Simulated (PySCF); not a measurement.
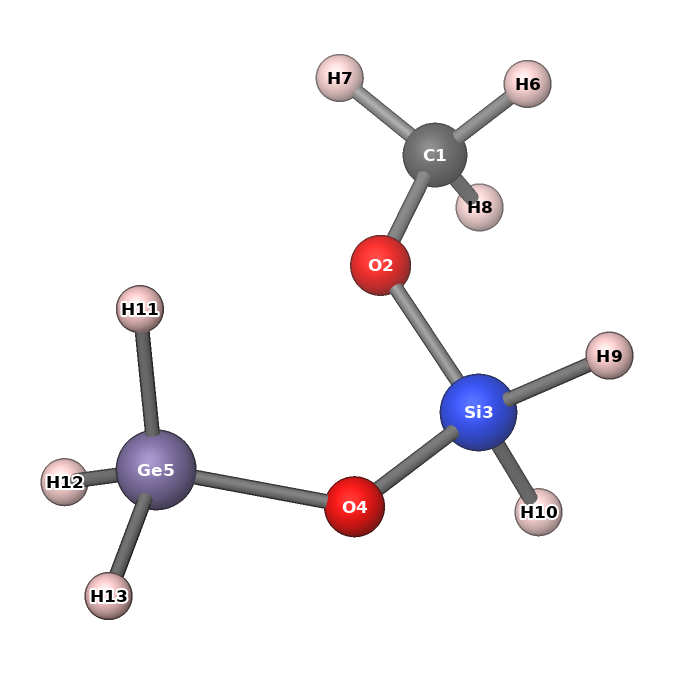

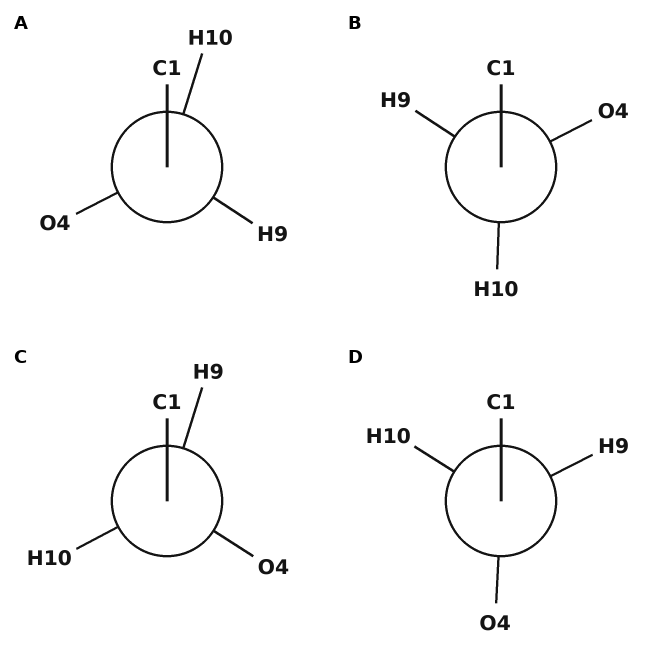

Depth is shown by fading: the farther an atom, the more it takes the colour of the background. Bonds that would overlap in a projection are set slightly apart. The geometry was computed by an optimisation with PBE0-D3(BJ)/def2-SVP. No frequency run is at hand to confirm it as a minimum.

### Which Newman projection shows the view along O2–Si3, with O2 in front?

D. The torsion angle C1–O2–Si3–O4 is −177°, antiperiplanar (anti).

Time and hardware: the PBE0-D3(BJ)/def2-SVP geometry optimisation behind this (13 atoms in its input) took 60 s (wall time) on one thread of Arm Neoverse V2, with a peak memory of 0.55 GiB. The host was shared, so the time is rough.
